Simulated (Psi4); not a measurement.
# CBr2F2 (dibromodifluoromethane): CCSD(T)/cc-pVDZ

Aim: the energy change on altering one bond length of CBr2F2 (dibromodifluoromethane) at CCSD(T)/cc-pVDZ, from 2 runs. 

The calculation is run with Psi4 1.11.

## Step 1: The molecule

CBr2F2: 5 atoms, total charge 0, spin state singlet. SMILES: `FC(F)(Br)Br`. Geometry: relaxed at PBE0-D4/def2-TZVP.

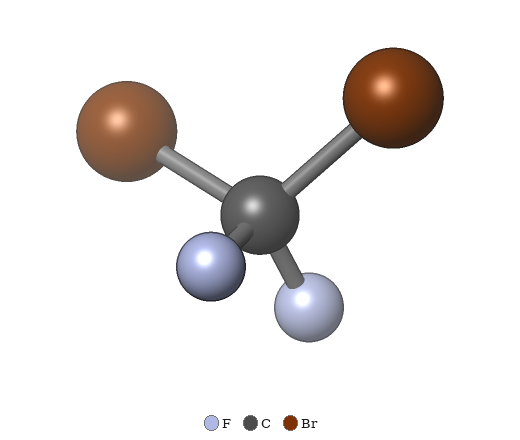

The structure, seen from a chosen angle (fluorine light blue, carbon dark grey, bromine brown).

## Step 2: A single-point energy at CCSD(T)/cc-pVDZ

run.py reads:

```python
import psi4

psi4.set_memory(1600000000)
psi4.set_num_threads(1)
psi4.set_output_file('output.dat', False)

mol = psi4.geometry("""
0 1
F     -1.83379023    -0.21429494     1.86383688
C      0.00907069    -0.16554001     0.17177610
F      1.72872146    -1.85457722     0.84395169
Br    -1.34038274    -1.06051430    -3.10311927
Br     1.53067816     3.15565366     0.14550891
units au
symmetry c1
no_reorient
no_com
""")

psi4.set_options({
    'basis': 'cc-pVDZ',
    'puream': True,
    'e_convergence': 1e-09,
    'd_convergence': 1e-08,
    'scf_type': 'pk',
    'num_frozen_docc': 21,
})

e_tot, wfn = psi4.energy("ccsd(t)", molecule=mol, return_wfn=True)
print('E =', round(e_tot, 9))
```

Run with:

```bash
python run.py
```

output.dat:

```text
[...]
  Running in c1 symmetry.
[...]
  Nuclear repulsion =  629.560197385221045
[...]
  Multiplicity = 1
[...]
  Nalpha       = 47
  Nbeta        = 47
[...]
    Number of basis functions: 96
[...]
   @RHF iter   1: -5381.15118515733593   -3.20993e+00   9.42032e-03 ADIIS/DIIS
[...]
   @RHF iter  12: -5381.49466953922365   -5.45697e-12   4.37640e-09 DIIS
[...]
    Orbital Energies [Eh]
    ---------------------
    Doubly Occupied:
       1A   -490.107040     2A   -490.107036     3A    -65.243583
       4A    -65.243577     5A    -58.600559     6A    -58.600555
       7A    -58.598952     8A    -58.598948     9A    -58.598942
      10A    -58.598937    11A    -26.371090    12A    -26.371067
      13A    -11.539958    14A     -9.892586    15A     -9.892561
      16A     -7.506297    17A     -7.506291    18A     -7.496307
      19A     -7.496301    20A     -7.496283    21A     -7.496277
      22A     -3.243495    23A     -3.243490    24A     -3.238518
      25A     -3.238504    26A     -3.238502    27A     -3.238488
      28A     -3.226854    29A     -3.226849    30A     -3.226847
      31A     -3.226841    32A     -1.740326    33A     -1.668715
      34A     -1.125009    35A     -1.051315    36A     -0.931440
[...]
  @RHF Final Energy: -5381.49466953922365
   => Energetics <=
    Nuclear Repulsion Energy =            629.5601973852210449
    One-Electron Energy =               -8748.1593089002890338
    Two-Electron Energy =                2737.1044419758441109
    Total Energy =                      -5381.4946695392245601
[...]
 Multipole Moments:
 ------------------------------------------------------------------------------------
     Multipole            Electronic (a.u.)      Nuclear  (a.u.)        Total (a.u.)
 ------------------------------------------------------------------------------------
 L = 1.  Multiply by 2.5417464519 to convert [e a0] to [Debye]
 Dipole X            :         -5.7575236            5.7691449            0.0116213
 Dipole Y            :        -53.5526750           53.7167881            0.1641131
 Dipole Z            :         77.8924675          -78.1156089           -0.2231414
 Magnitude           :                                                    0.2772368
[...]
      * MP2 total energy                      = -5382.261086417141996
[...]
      * CCSD total energy                     = -5382.280126205349916
[...]
      * CCSD(T) total energy                  = -5382.299729193867279
```

On the terminal:

```text
E = -5382.299729194
```

Wall time 3.2 min (1 thread of Intel Xeon Platinum 8488C (Sapphire Rapids), shared host); peak memory 0.62 GiB.

## Step 3: The distorted shape

job.in reads:

```
memory 1600 mb

molecule system {
  0 1
  F     -1.211965    -0.640661     0.990470
  C     -0.236765    -0.614861     0.095070
  F      0.673235    -1.508661     0.450770
  Br    -0.950865    -1.088461    -1.637930
  Br     0.810000     1.669900     0.077000
  symmetry c1
  no_reorient
  no_com
}

set globals {
  basis           cc-pVDZ
  puream          true
  e_convergence   1e-09
  d_convergence   1e-08
  scf_type        pk
  num_frozen_docc 21
}

energy_value, wavefunction = energy('ccsd(t)', return_wfn=True)
```

Run with:

```bash
psi4 -n 1 job.in job.out
```

job.out:

```text
[...]
  Running in c1 symmetry.
[...]
  Nuclear repulsion =  568.817042035842178
[...]
  Multiplicity = 1
[...]
  Nalpha       = 47
  Nbeta        = 47
[...]
    Number of basis functions: 96
[...]
   @RHF iter   1: -5380.98805304024791   -3.53932e+00   9.95792e-03 DIIS/ADIIS
[...]
   @RHF iter  13: -5381.43594780905369   -1.27329e-11   8.60412e-09 DIIS
[...]
    Orbital Energies [Eh]
    ---------------------
    Doubly Occupied:
       1A   -490.133803     2A   -490.089429     3A    -65.269892
       4A    -65.223293     5A    -58.626998     6A    -58.625206
       7A    -58.625166     8A    -58.580690     9A    -58.578843
      10A    -58.578838    11A    -26.401415    12A    -26.401390
      13A    -11.581670    14A     -9.918348    15A     -9.867292
      16A     -7.532442    17A     -7.521726    18A     -7.521518
      19A     -7.480454    20A     -7.470720    21A     -7.470714
      22A     -3.269839    23A     -3.264666    24A     -3.264361
      25A     -3.251820    26A     -3.251820    27A     -3.217269
      28A     -3.213084    29A     -3.213074    30A     -3.201299
      31A     -3.201299    32A     -1.761664    33A     -1.690949
      34A     -1.113682    35A     -0.990804    36A     -0.956088
[...]
  @RHF Final Energy: -5381.43594780905369
   => Energetics <=
    Nuclear Repulsion Energy =            568.8170420358421779
    One-Electron Energy =               -8626.2976052805206564
    Two-Electron Energy =                2676.0446154356250190
    Total Energy =                      -5381.4359478090536868
[...]
 Multipole Moments:
 ------------------------------------------------------------------------------------
     Multipole            Electronic (a.u.)      Nuclear  (a.u.)        Total (a.u.)
 ------------------------------------------------------------------------------------
 L = 1.  Multiply by 2.5417464519 to convert [e a0] to [Debye]
 Dipole X            :         20.7835144          -21.1638649           -0.3803505
 Dipole Y            :          4.4803883           -5.0695664           -0.5891781
 Dipole Z            :         77.2698125          -77.6506795           -0.3808670
 Magnitude           :                                                    0.7980332
[...]
      * MP2 total energy                      = -5382.215750673399270
[...]
      * CCSD total energy                     = -5382.234948121325033
[...]
      * CCSD(T) total energy                  = -5382.259188435417855
[...]
```

Wall time 3.1 min (1 thread of Intel Xeon Platinum 8488C (Sapphire Rapids), shared host); peak memory 0.62 GiB.

## Step 4: Outcome

Level: CCSD(T)/cc-pVDZ, 21 core orbitals frozen.

| quantity | value |
| --- | --- |
| first shape: total energy | -5382.29973 Eh |
| first shape: HOMO energy (Hartree–Fock orbitals) | -11.59 eV |
| first shape: LUMO energy (Hartree–Fock orbitals) | 2.31 eV |
| first shape: HOMO–LUMO gap (Hartree–Fock orbitals) | 13.90 eV |
| first shape: correlation energy (21 core orbitals frozen) | -805.1 mEh |
| first shape: (T) correction | -19.60 mEh |
| first shape: T1 diagnostic | 0.009 |
| distorted shape: total energy | -5382.25919 Eh |
| distorted shape: HOMO energy (Hartree–Fock orbitals) | -11.33 eV |
| distorted shape: LUMO energy (Hartree–Fock orbitals) | -0.79 eV |
| distorted shape: HOMO–LUMO gap (Hartree–Fock orbitals) | 10.54 eV |
| distorted shape: correlation energy (21 core orbitals frozen) | -823.2 mEh |
| distorted shape: (T) correction | -24.24 mEh |
| distorted shape: T1 diagnostic | 0.011 |
| energy change with the C2–Br5 bond stretched from 1.933 to 2.513 Å | 1.103 eV |

In words: With the C2–Br5 bond stretched from 1.933 to 2.513 Å the energy rises by 1.10 eV (106 kJ/mol). The first shape isn't relaxed at this level, so the change isn't measured from a minimum. The triples (first shape) make up 2.4 % of the correlation energy. The triples (distorted shape) make up 2.9 % of the correlation energy.
